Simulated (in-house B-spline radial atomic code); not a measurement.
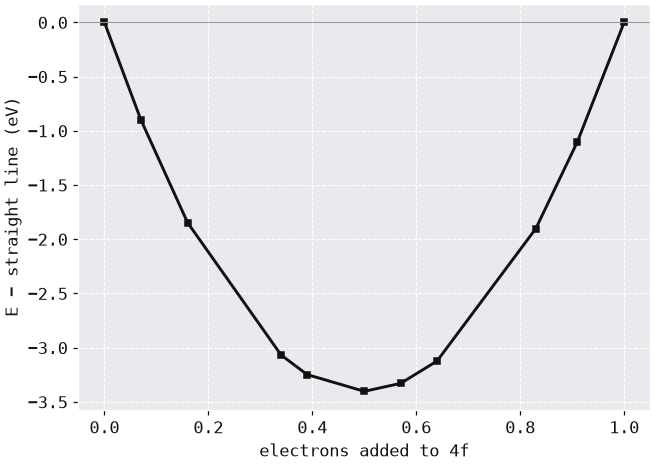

Computed with an in-house B-spline radial code: scalar-relativistic (spin-free one-electron X2C) OLYP, spin-polarised, spherical fractional occupations, Fermi nucleus, basis-set limit. The occupation of the 4f shell is varied from Hg³⁺ ([Xe] 4f13 5d10 (high spin)) to Hg²⁺ ([Xe] 4f14 5d10), with spherical fractional occupations. The plot shows the total energy less the straight line between the end points.

What does the shape say about the method?

Answer. The curve is convex (below the straight line), with the largest deviation among the points computed, −3.40 eV, at 0.5. The end points differ by 129.2 eV, the energy to take the electron out. Convexity is the mark of the delocalisation error, which puts fractional charges too low; for p, d and f shells the spherical spreading of the fraction adds to it. The shell lies under occupied ones, so the straight line is a guide here rather than an exact condition.

Timing: 11 timed runs behind this took 0.23 to 0.39 s of wall time each (median 0.24 s), on one thread (processor not recorded).
